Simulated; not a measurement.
## Molecular dynamics, with input and output: CH$_{3}$ClO$_{2}$SeSi (part 1 of 3)

The run: molecular dynamics of CH$_{3}$ClO$_{2}$SeSi. Method and program: RKS PBE/def2-SVP.

It belongs to a series of runs on one base structure; here: dynamics from the highest image of the converged band.

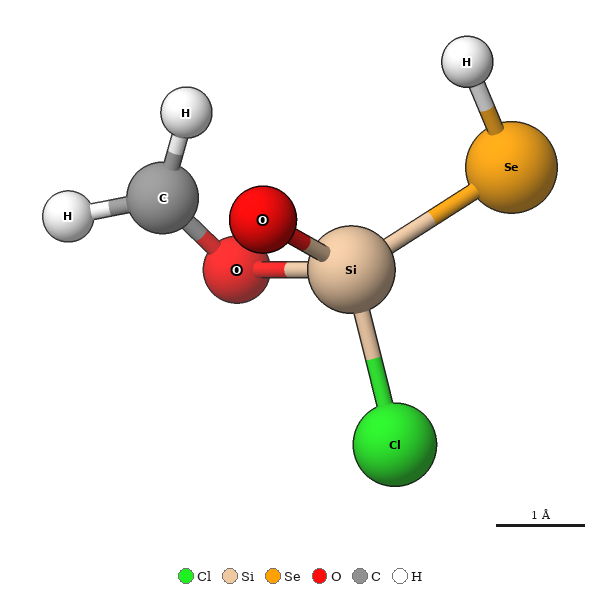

Figure 1. The starting structure (ball-and-stick view, seen at a tilt).

The input
```yaml
crystal:
  periodic: [false, false, false]
  atoms:
    - { symbol: Cl, position_ang: [-1.700158, -2.019522, 1.084515] }
    - { symbol: Si, position_ang: [-0.135544, -0.740457, 0.639327] }
    - { symbol: Se, position_ang: [1.564594, -2.049364, -0.125845] }
    - { symbol: O, position_ang: [-0.991117, 0.121537, -0.870758] }
    - { symbol: C, position_ang: [-0.56035, 1.302181, -0.75826] }
    - { symbol: O, position_ang: [0.130203, 0.6201, 1.409433] }
    - { symbol: H, position_ang: [2.536829, -0.964557, 0.167436] }
    - { symbol: H, position_ang: [-1.258053, 2.138608, -0.997715] }
    - { symbol: H, position_ang: [0.501995, 1.545171, -0.565333] }
basis:
  gaussian: { orbitals: def2-SVP }
hamiltonian:
  xc: pbe
md:
  timestep: 0.5
  n_steps: 200
  ensemble: nve
  temperature: 100.0
  initial_velocities: maxwell_boltzmann
  seed: 8811
```

Machine: 2 threads of Arm Neoverse V1, 24 GiB of memory available, shared host.

Launched with:
```bash
dft run input.yaml --threads 2 --pin off --max-ram 3072MiB --backend cpu --events-out ev --progress --plain --runs-dir out
```

Output
```
Engine: dft, aarch64-unknown-linux-gnu
Functional definition: PBE
  parameter kappa = 0.804
  parameter beta = 0.06672455060314922
  exchange = pbe_x(kappa = kappa, mu = beta*pi^2/3)
  correlation = pbe_c(beta = beta)
1355 factors; their error is unknown
mean field evaluation 1: about -90878.8218 eV, gradient 7.1e1 eV
mean field evaluation 2: about -90695.8451 eV, gradient 2.0e2 eV
mean field evaluation 4: about -90886.5173 eV, gradient 3.5e1 eV
mean field evaluation 8: about -90888.7616 eV, gradient 5.1e-1 eV
mean field evaluation 16: about -90888.6059 eV, gradient 2.8e-3 eV
mean field -90888.60593634 eV, -3340.0946616506 hartree, gradient 3.9e-5 eV, S^2 0.000000; 0 other end points of the search recorded, 0 dependent functions left out
the calculation of the forces begins
reference -90888.60596899 eV, -3340.0946628506 hartree; 45, 45 occupied and 80, 80 virtual orbitals, 1355 factors
md step     0: t =     0.00 fs  T =   100.0 K  F+E_penalty+E_count = -90888.60593634 eV  E_kin = 0.090482 eV  conserved = -90888.51545434 eV  (33 SCF iters)
these checks for a lower state are left out or cut short: starts, cluster_reference, orbital_swaps, neighbouring_geometries, increment
1355 factors; their error is unknown
mean field -90888.60500676 eV, -3340.0946274891 hartree, gradient 1.9e-5 eV, S^2 0.000000; 0 other end points of the search recorded, 0 dependent functions left out
the calculation of the forces begins
reference -90888.60503940 eV, -3340.0946286889 hartree; 45, 45 occupied and 80, 80 virtual orbitals, 1355 factors
md step     1: t =     0.50 fs  T =    99.0 K  F+E_penalty+E_count = -90888.60500676 eV  E_kin = 0.089561 eV  conserved = -90888.51544599 eV  (33 SCF iters)
[... from here on the SCF iterations and repeated set-up lines of each step are left out, up to the last step ...]
md step     2: t =     1.00 fs  T =    95.9 K  F+E_penalty+E_count = -90888.60223122 eV  E_kin = 0.086812 eV  conserved = -90888.51541889 eV  (33 SCF iters)
md step     3: t =     1.50 fs  T =    91.4 K  F+E_penalty+E_count = -90888.59804298 eV  E_kin = 0.082665 eV  conserved = -90888.51537810 eV  (33 SCF iters)
md step     4: t =     2.00 fs  T =    85.9 K  F+E_penalty+E_count = -90888.59308927 eV  E_kin = 0.077757 eV  conserved = -90888.51533194 eV  (33 SCF iters)
md step     5: t =     2.50 fs  T =    80.5 K  F+E_penalty+E_count = -90888.58810123 eV  E_kin = 0.072812 eV  conserved = -90888.51528967 eV  (34 SCF iters)
md step     6: t =     3.00 fs  T =    75.7 K  F+E_penalty+E_count = -90888.58374615 eV  E_kin = 0.068486 eV  conserved = -90888.51525978 eV  (33 SCF iters)
md step     7: t =     3.50 fs  T =    72.1 K  F+E_penalty+E_count = -90888.58049607 eV  E_kin = 0.065249 eV  conserved = -90888.51524742 eV  (26 SCF iters)
md step     8: t =     4.00 fs  T =    70.0 K  F+E_penalty+E_count = -90888.57854770 eV  E_kin = 0.063295 eV  conserved = -90888.51525304 eV  (26 SCF iters)
md step     9: t =     4.50 fs  T =    69.1 K  F+E_penalty+E_count = -90888.57781442 eV  E_kin = 0.062541 eV  conserved = -90888.51527297 eV  (34 SCF iters)
md step    10: t =     5.00 fs  T =    69.3 K  F+E_penalty+E_count = -90888.57798734 eV  E_kin = 0.062688 eV  conserved = -90888.51529961 eV  (33 SCF iters)
md step    11: t =     5.50 fs  T =    70.0 K  F+E_penalty+E_count = -90888.57864882 eV  E_kin = 0.063324 eV  conserved = -90888.51532496 eV  (33 SCF iters)
md step    12: t =     6.00 fs  T =    70.8 K  F+E_penalty+E_count = -90888.57939884 eV  E_kin = 0.064056 eV  conserved = -90888.51534262 eV  (33 SCF iters)
md step    13: t =     6.50 fs  T =    71.4 K  F+E_penalty+E_count = -90888.57995813 eV  E_kin = 0.064609 eV  conserved = -90888.51534865 eV  (33 SCF iters)
md step    14: t =     7.00 fs  T =    71.7 K  F+E_penalty+E_count = -90888.58022383 eV  E_kin = 0.064880 eV  conserved = -90888.51534378 eV  (33 SCF iters)
md step    15: t =     7.50 fs  T =    71.8 K  F+E_penalty+E_count = -90888.58026285 eV  E_kin = 0.064931 eV  conserved = -90888.51533160 eV  (33 SCF iters)
md step    16: t =     8.00 fs  T =    71.8 K  F+E_penalty+E_count = -90888.58025717 eV  E_kin = 0.064940 eV  conserved = -90888.51531736 eV  (33 SCF iters)
md step    17: t =     8.50 fs  T =    72.0 K  F+E_penalty+E_count = -90888.58042366 eV  E_kin = 0.065118 eV  conserved = -90888.51530592 eV  (33 SCF iters)
md step    18: t =     9.00 fs  T =    72.5 K  F+E_penalty+E_count = -90888.58093838 eV  E_kin = 0.065638 eV  conserved = -90888.51530032 eV  (33 SCF iters)
md step    19: t =     9.50 fs  T =    73.6 K  F+E_penalty+E_count = -90888.58188802 eV  E_kin = 0.066587 eV  conserved = -90888.51530105 eV  (33 SCF iters)
md step    20: t =    10.00 fs  T =    75.1 K  F+E_penalty+E_count = -90888.58325891 eV  E_kin = 0.067952 eV  conserved = -90888.51530724 eV  (33 SCF iters)
md step    21: t =    10.50 fs  T =    77.0 K  F+E_penalty+E_count = -90888.58495476 eV  E_kin = 0.069638 eV  conserved = -90888.51531642 eV  (26 SCF iters)
md step    22: t =    11.00 fs  T =    79.0 K  F+E_penalty+E_count = -90888.58683222 eV  E_kin = 0.071506 eV  conserved = -90888.51532655 eV  (34 SCF iters)
md step    23: t =    11.50 fs  T =    81.1 K  F+E_penalty+E_count = -90888.58873329 eV  E_kin = 0.073397 eV  conserved = -90888.51533608 eV  (33 SCF iters)
md step    24: t =    12.00 fs  T =    83.1 K  F+E_penalty+E_count = -90888.59050755 eV  E_kin = 0.075163 eV  conserved = -90888.51534464 eV  (33 SCF iters)
md step    25: t =    12.50 fs  T =    84.7 K  F+E_penalty+E_count = -90888.59202107 eV  E_kin = 0.076669 eV  conserved = -90888.51535224 eV  (33 SCF iters)
md step    26: t =    13.00 fs  T =    86.0 K  F+E_penalty+E_count = -90888.59315952 eV  E_kin = 0.077801 eV  conserved = -90888.51535813 eV  (33 SCF iters)
md step    27: t =    13.50 fs  T =    86.7 K  F+E_penalty+E_count = -90888.59383632 eV  E_kin = 0.078475 eV  conserved = -90888.51536141 eV  (34 SCF iters)
md step    28: t =    14.00 fs  T =    86.9 K  F+E_penalty+E_count = -90888.59400844 eV  E_kin = 0.078648 eV  conserved = -90888.51536047 eV  (33 SCF iters)
md step    29: t =    14.50 fs  T =    86.6 K  F+E_penalty+E_count = -90888.59370128 eV  E_kin = 0.078348 eV  conserved = -90888.51535357 eV  (33 SCF iters)
md step    30: t =    15.00 fs  T =    85.9 K  F+E_penalty+E_count = -90888.59303409 eV  E_kin = 0.077694 eV  conserved = -90888.51533973 eV  (33 SCF iters)
md step    31: t =    15.50 fs  T =    85.0 K  F+E_penalty+E_count = -90888.59223349 eV  E_kin = 0.076914 eV  conserved = -90888.51531955 eV  (32 SCF iters)
md step    32: t =    16.00 fs  T =    84.4 K  F+E_penalty+E_count = -90888.59162335 eV  E_kin = 0.076328 eV  conserved = -90888.51529548 eV  (33 SCF iters)
md step    33: t =    16.50 fs  T =    84.3 K  F+E_penalty+E_count = -90888.59158543 eV  E_kin = 0.076314 eV  conserved = -90888.51527166 eV  (33 SCF iters)
md step    34: t =    17.00 fs  T =    85.4 K  F+E_penalty+E_count = -90888.59249429 eV  E_kin = 0.077241 eV  conserved = -90888.51525311 eV  (33 SCF iters)
md step    35: t =    17.50 fs  T =    87.7 K  F+E_penalty+E_count = -90888.59463988 eV  E_kin = 0.079395 eV  conserved = -90888.51524453 eV  (31 SCF iters)
md step    36: t =    18.00 fs  T =    91.6 K  F+E_penalty+E_count = -90888.59815660 eV  E_kin = 0.082908 eV  conserved = -90888.51524837 eV  (32 SCF iters)
md step    37: t =    18.50 fs  T =    96.9 K  F+E_penalty+E_count = -90888.60298083 eV  E_kin = 0.087716 eV  conserved = -90888.51526500 eV  (32 SCF iters)
md step    38: t =    19.00 fs  T =   103.4 K  F+E_penalty+E_count = -90888.60884660 eV  E_kin = 0.093555 eV  conserved = -90888.51529195 eV  (32 SCF iters)
md step    39: t =    19.50 fs  T =   110.5 K  F+E_penalty+E_count = -90888.61532509 eV  E_kin = 0.100001 eV  conserved = -90888.51532433 eV  (32 SCF iters)
md step    40: t =    20.00 fs  T =   117.8 K  F+E_penalty+E_count = -90888.62190055 eV  E_kin = 0.106545 eV  conserved = -90888.51535600 eV  (32 SCF iters)
md step    41: t =    20.50 fs  T =   124.5 K  F+E_penalty+E_count = -90888.62806749 eV  E_kin = 0.112687 eV  conserved = -90888.51538072 eV  (33 SCF iters)
md step    42: t =    21.00 fs  T =   130.5 K  F+E_penalty+E_count = -90888.63342985 eV  E_kin = 0.118036 eV  conserved = -90888.51539347 eV  (32 SCF iters)
md step    43: t =    21.50 fs  T =   135.3 K  F+E_penalty+E_count = -90888.63778149 eV  E_kin = 0.122390 eV  conserved = -90888.51539139 eV  (32 SCF iters)
md step    44: t =    22.00 fs  T =   139.0 K  F+E_penalty+E_count = -90888.64115107 eV  E_kin = 0.125776 eV  conserved = -90888.51537470 eV  (33 SCF iters)
md step    45: t =    22.50 fs  T =   142.0 K  F+E_penalty+E_count = -90888.64380051 eV  E_kin = 0.128454 eV  conserved = -90888.51534611 eV  (32 SCF iters)
md step    46: t =    23.00 fs  T =   144.6 K  F+E_penalty+E_count = -90888.64617987 eV  E_kin = 0.130869 eV  conserved = -90888.51531109 eV  (32 SCF iters)
md step    47: t =    23.50 fs  T =   147.6 K  F+E_penalty+E_count = -90888.64884575 eV  E_kin = 0.133570 eV  conserved = -90888.51527575 eV  (32 SCF iters)
md step    48: t =    24.00 fs  T =   151.5 K  F+E_penalty+E_count = -90888.65236427 eV  E_kin = 0.137118 eV  conserved = -90888.51524585 eV  (32 SCF iters)
md step    49: t =    24.50 fs  T =   156.9 K  F+E_penalty+E_count = -90888.65721684 eV  E_kin = 0.141991 eV  conserved = -90888.51522621 eV  (32 SCF iters)
md step    50: t =    25.00 fs  T =   164.1 K  F+E_penalty+E_count = -90888.66372485 eV  E_kin = 0.148505 eV  conserved = -90888.51521946 eV  (32 SCF iters)
md step    51: t =    25.50 fs  T =   173.3 K  F+E_penalty+E_count = -90888.67200645 eV  E_kin = 0.156781 eV  conserved = -90888.51522592 eV  (33 SCF iters)
md step    52: t =    26.00 fs  T =   184.3 K  F+E_penalty+E_count = -90888.68197065 eV  E_kin = 0.166727 eV  conserved = -90888.51524363 eV  (31 SCF iters)
md step    53: t =    26.50 fs  T =   196.8 K  F+E_penalty+E_count = -90888.69334848 eV  E_kin = 0.178080 eV  conserved = -90888.51526871 eV  (33 SCF iters)
md step    54: t =    27.00 fs  T =   210.5 K  F+E_penalty+E_count = -90888.70575618 eV  E_kin = 0.190460 eV  conserved = -90888.51529569 eV  (32 SCF iters)
md step    55: t =    27.50 fs  T =   224.9 K  F+E_penalty+E_count = -90888.71878074 eV  E_kin = 0.203462 eV  conserved = -90888.51531878 eV  (33 SCF iters)
md step    56: t =    28.00 fs  T =   239.5 K  F+E_penalty+E_count = -90888.73207200 eV  E_kin = 0.216739 eV  conserved = -90888.51533284 eV  (33 SCF iters)
md step    57: t =    28.50 fs  T =   254.3 K  F+E_penalty+E_count = -90888.74542216 eV  E_kin = 0.230088 eV  conserved = -90888.51533413 eV  (32 SCF iters)
md step    58: t =    29.00 fs  T =   269.1 K  F+E_penalty+E_count = -90888.75881638 eV  E_kin = 0.243493 eV  conserved = -90888.51532347 eV  (33 SCF iters)
md step    59: t =    29.50 fs  T =   284.2 K  F+E_penalty+E_count = -90888.77243116 eV  E_kin = 0.257128 eV  conserved = -90888.51530342 eV  (33 SCF iters)
md step    60: t =    30.00 fs  T =   299.8 K  F+E_penalty+E_count = -90888.78658624 eV  E_kin = 0.271306 eV  conserved = -90888.51527990 eV  (33 SCF iters)
md step    61: t =    30.50 fs  T =   316.5 K  F+E_penalty+E_count = -90888.80165234 eV  E_kin = 0.286392 eV  conserved = -90888.51525993 eV  (33 SCF iters)
md step    62: t =    31.00 fs  T =   334.5 K  F+E_penalty+E_count = -90888.81794217 eV  E_kin = 0.302693 eV  conserved = -90888.51524964 eV  (33 SCF iters)
md step    63: t =    31.50 fs  T =   354.1 K  F+E_penalty+E_count = -90888.83561598 eV  E_kin = 0.320364 eV  conserved = -90888.51525247 eV  (33 SCF iters)
md step    64: t =    32.00 fs  T =   375.1 K  F+E_penalty+E_count = -90888.85462994 eV  E_kin = 0.339362 eV  conserved = -90888.51526812 eV  (33 SCF iters)
md step    65: t =    32.50 fs  T =   397.3 K  F+E_penalty+E_count = -90888.87474282 eV  E_kin = 0.359450 eV  conserved = -90888.51529256 eV  (33 SCF iters)
md step    66: t =    33.00 fs  T =   420.3 K  F+E_penalty+E_count = -90888.89557842 eV  E_kin = 0.380258 eV  conserved = -90888.51531998 eV  (33 SCF iters)
md step    67: t =    33.50 fs  T =   443.6 K  F+E_penalty+E_count = -90888.91672107 eV  E_kin = 0.401378 eV  conserved = -90888.51534346 eV  (33 SCF iters)
md step    68: t =    34.00 fs  T =   466.9 K  F+E_penalty+E_count = -90888.93781953 eV  E_kin = 0.422462 eV  conserved = -90888.51535800 eV  (33 SCF iters)
md step    69: t =    34.50 fs  T =   489.9 K  F+E_penalty+E_count = -90888.95866742 eV  E_kin = 0.443306 eV  conserved = -90888.51536094 eV  (33 SCF iters)
md step    70: t =    35.00 fs  T =   512.7 K  F+E_penalty+E_count = -90888.97924511 eV  E_kin = 0.463893 eV  conserved = -90888.51535257 eV  (33 SCF iters)
md step    71: t =    35.50 fs  T =   535.3 K  F+E_penalty+E_count = -90888.99971632 eV  E_kin = 0.484381 eV  conserved = -90888.51533546 eV  (33 SCF iters)
md step    72: t =    36.00 fs  T =   558.2 K  F+E_penalty+E_count = -90889.02038686 eV  E_kin = 0.505073 eV  conserved = -90888.51531391 eV  (32 SCF iters)
md step    73: t =    36.50 fs  T =   581.7 K  F+E_penalty+E_count = -90889.04163853 eV  E_kin = 0.526346 eV  conserved = -90888.51529261 eV  (33 SCF iters)
md step    74: t =    37.00 fs  T =   606.3 K  F+E_penalty+E_count = -90889.06385534 eV  E_kin = 0.548580 eV  conserved = -90888.51527570 eV  (32 SCF iters)
md step    75: t =    37.50 fs  T =   632.3 K  F+E_penalty+E_count = -90889.08735747 eV  E_kin = 0.572091 eV  conserved = -90888.51526617 eV  (31 SCF iters)
md step    76: t =    38.00 fs  T =   659.9 K  F+E_penalty+E_count = -90889.11235286 eV  E_kin = 0.597087 eV  conserved = -90888.51526538 eV  (31 SCF iters)
md step    77: t =    38.50 fs  T =   689.2 K  F+E_penalty+E_count = -90889.13891296 eV  E_kin = 0.623639 eV  conserved = -90888.51527388 eV  (32 SCF iters)
md step    78: t =    39.00 fs  T =   720.2 K  F+E_penalty+E_count = -90889.16696808 eV  E_kin = 0.651678 eV  conserved = -90888.51529050 eV  (31 SCF iters)
md step    79: t =    39.50 fs  T =   752.6 K  F+E_penalty+E_count = -90889.19632109 eV  E_kin = 0.681007 eV  conserved = -90888.51531401 eV  (31 SCF iters)
md step    80: t =    40.00 fs  T =   786.2 K  F+E_penalty+E_count = -90889.22666790 eV  E_kin = 0.711325 eV  conserved = -90888.51534314 eV  (30 SCF iters)
md step    81: t =    40.50 fs  T =   820.3 K  F+E_penalty+E_count = -90889.25762017 eV  E_kin = 0.742244 eV  conserved = -90888.51537633 eV  (31 SCF iters)
md step    82: t =    41.00 fs  T =   854.7 K  F+E_penalty+E_count = -90889.28873042 eV  E_kin = 0.773318 eV  conserved = -90888.51541201 eV  (31 SCF iters)
md step    83: t =    41.50 fs  T =   888.7 K  F+E_penalty+E_count = -90889.31952236 eV  E_kin = 0.804075 eV  conserved = -90888.51544760 eV  (31 SCF iters)
md step    84: t =    42.00 fs  T =   921.8 K  F+E_penalty+E_count = -90889.34953487 eV  E_kin = 0.834056 eV  conserved = -90888.51547911 eV  (30 SCF iters)
md step    85: t =    42.50 fs  T =   953.6 K  F+E_penalty+E_count = -90889.37838225 eV  E_kin = 0.862880 eV  conserved = -90888.51550217 eV  (30 SCF iters)
md step    86: t =    43.00 fs  T =   984.0 K  F+E_penalty+E_count = -90889.40582135 eV  E_kin = 0.890308 eV  conserved = -90888.51551303 eV  (31 SCF iters)
md step    87: t =    43.50 fs  T =  1012.7 K  F+E_penalty+E_count = -90889.43180729 eV  E_kin = 0.916296 eV  conserved = -90888.51551120 eV  (30 SCF iters)
md step    88: t =    44.00 fs  T =  1040.0 K  F+E_penalty+E_count = -90889.45650769 eV  E_kin = 0.941009 eV  conserved = -90888.51549917 eV  (30 SCF iters)
```

Timing: the PBE/def2-SVP dynamics run behind this (9 atoms in its input) needed 9.7 min on 2 threads of Arm Neoverse V1. The machine was shared with other jobs. The program was a development build.
